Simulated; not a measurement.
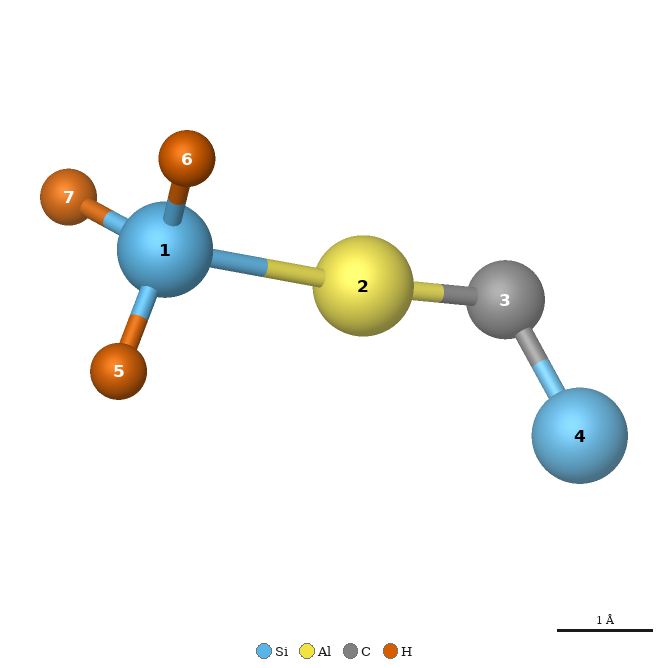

Numbered structure. The geometry was computed by an optimisation with PBE0-D4/def2-TZVP. No frequency run is at hand to confirm it as a minimum.

Q: How are the neighbours of atom 3 arranged?

A: C3 has 2 neighbours (Al2 at 1.78, Si4 at 1.69 Å); the arrangement is bent.

Q: How are the neighbours of atom 1 arranged?

A: Si1 has 4 neighbours (Al2 at 2.45, H5 at 1.49, H6 at 1.49, H7 at 1.49 Å); the arrangement is tetrahedral.

Q: Describe the coordination of atom 2.

A: Al2 has 2 neighbours (Si1 at 2.45, C3 at 1.78 Å); the arrangement is linear.

The PBE0-D4/def2-TZVP run behind this (7 atoms in its input) took 1.9 min of wall time on 2 threads of Arm Neoverse V1. The host was shared, and the program was a development build.
